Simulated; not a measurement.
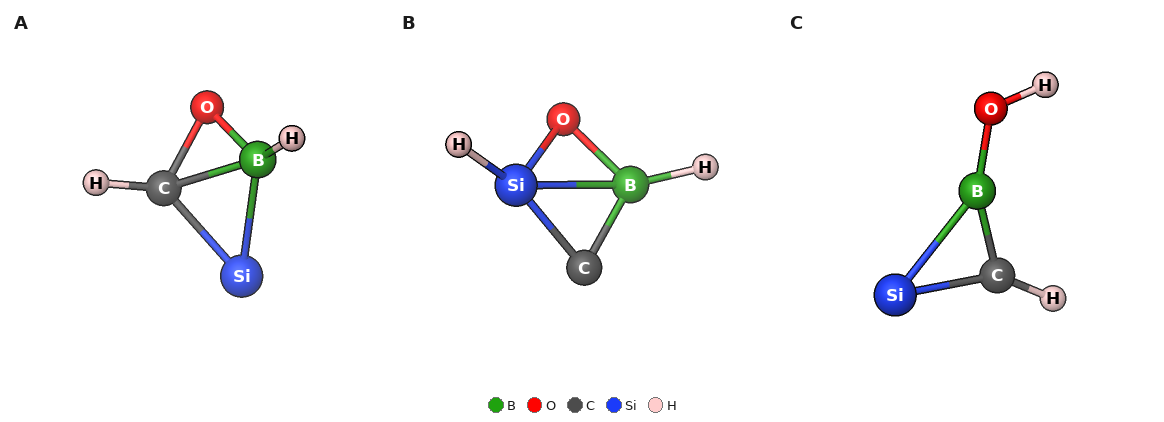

3 stationary structures of one formula. The species is neutral and a spin doublet. Geometries: PBE-D4/def2-SVP. Electronic energies: PBE-D4/def2-SVP, without zero-point energy. No frequency run is at hand to confirm each as a minimum.

> Rank them by energy, lowest first.

C is lowest (Cs); A lies 1.062 eV above it (C1), B lies 1.796 eV above it (C1).

Timing: 3 timed runs behind this (inputs of 6 atoms) took 21 to 31 s of wall time each, on 2 threads of Arm Neoverse V2. The hosts were shared with other jobs. The program was a development build.
